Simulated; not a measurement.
# C$_{2}$H$_{4}$AlF: what the fields show

```tsv
atom	x (Å)	y (Å)	z (Å)
C	-0.1219	0.7012	0.3987
C	1.1595	0.9497	0.0713
Al	-0.9313	-0.9668	-0.1479
F	-2.5191	-1.2994	0.2480
H	-0.6528	1.4737	0.9714
H	1.7645	0.2327	-0.4998
H	1.6779	1.8762	0.3512
H	-0.1412	-2.0549	-0.9706
```

Geometry: B3LYP-D3(BJ)/def2-SVP.

These are results of an electronic-structure code, isolated molecule in a Gaussian basis; Kohn-Sham density functional theory, functional PBE0, not measurements.

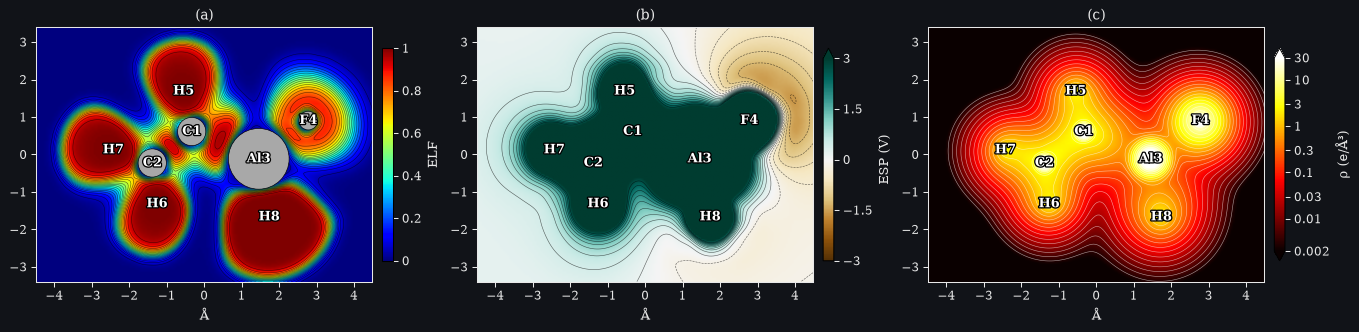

Figure 1. (a) electron localisation function; (b) molecular electrostatic potential; (c) total electron density on the molecular plane. Grey discs cover the atomic cores in the ELF map.

Question: Describe what can be read from this map.

Answer: Atoms in the plane: C, Al, F and H.
C–C (1.35 Å): ρ at the midpoint is about 2.3 e/Å³; the ELF peaks at about 0.95 between the atoms; localised, covalent bonding.
Al–F (1.67 Å): ρ is about 0.85 e/Å³ halfway; the ELF peaks at about 0.85 in the valence shell of F, 0.6 Å from its nucleus, and is about 0.25 at the midpoint.
C–Al (1.93 Å): ρ is about 0.75 e/Å³ halfway; the ELF peaks at about 0.95 between the atoms: a polar covalent bond.
C–H (1.10 Å): the density is about 2 e/Å³ at the midpoint; the ELF climbs to about 1 towards the hydrogen, as it does in any bond to H: an ordinary covalent bond to hydrogen.
Al–H (1.58 Å): ρ is about 0.57 e/Å³ halfway; the ELF climbs to about 1 towards the hydrogen.
The ELF also peaks beside F4, away from the bonds: lone-pair regions.
In this plane, outside the dense part of the molecule, the potential is most negative (−1.6 V) near F4.

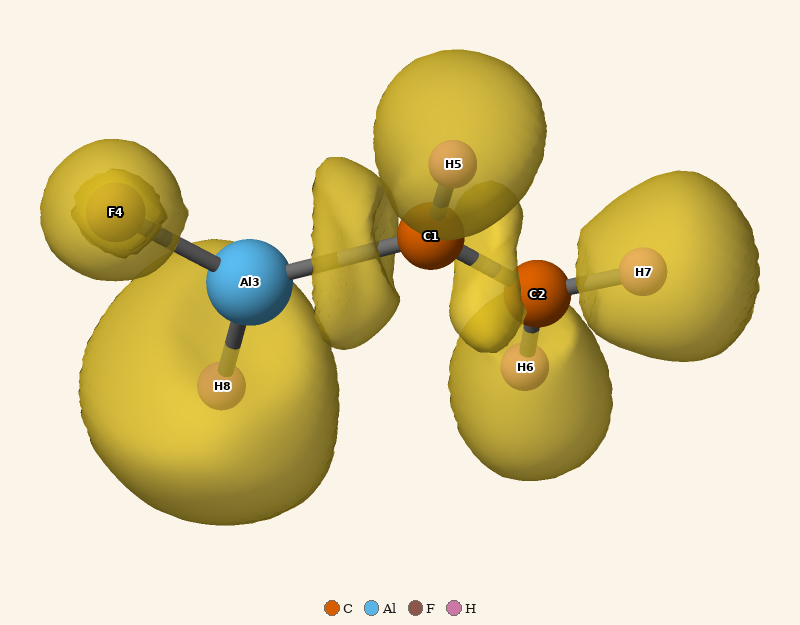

Figure 2. Isosurface of the electron localisation function at 0.8 (yellow), seen at an oblique angle. Only the valence region is drawn (cores and ρ < 0.01 e/Å³ removed).

Question: Where are the electrons localised?

Answer: The surface consists of one region between bonded Al–C atoms (shared pairs), one region between bonded C–C atoms (shared pairs), four regions around hydrogen nuclei and one region wrapped around F (its valence shell).

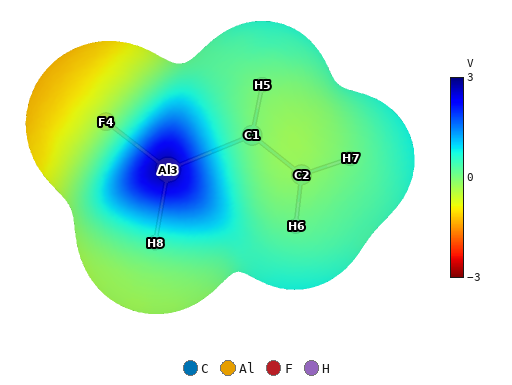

Figure 3. The electrostatic potential painted on the density surface at 0.001 e/bohr³, seen across its widest extent; the colour scale runs from red (negative) to blue (positive).

Question: Which sites attract a positive test charge, and which a negative one?

Answer: A positive charge is drawn to the negative regions and a negative charge to the positive ones. The most negative region (about −1.3 V) lies over F4, the most positive (about +2.6 V) over Al3.

Question: How polar is the molecule by this calculation?

Answer: Its dipole moment is 2.14 D.

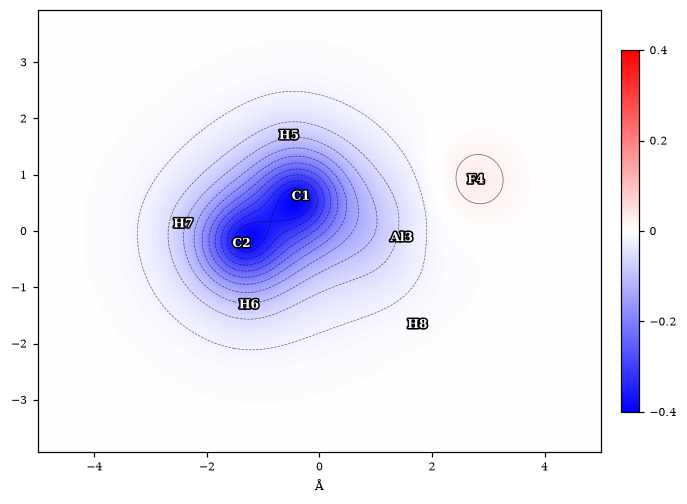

Figure 4. One frontier orbital on a plane 0.8 Å above the molecular plane (values in Å⁻³ᐟ²; the overall sign is arbitrary).

Question: Which orbital is it: HOMO or LUMO?

Answer: The HOMO, at −8.36 eV. By Hirshfeld shares it lies mainly on C1 (about 40 %) and C2 (about 40 %); it changes sign across the molecular plane (π type); π-bonding across C1–C2.

Time and hardware: the run behind this (8 atoms in its input) took 3.9 s of wall time on 2 threads of Intel Xeon Platinum 8259CL (Skylake/Cascade Lake). The command was `dft run input.yaml --threads 2 --pin off --max-ram 4350MiB --events-out events.jsonl --progress --plain --runs-dir runs`. The host was shared with other jobs. The program was a development build.
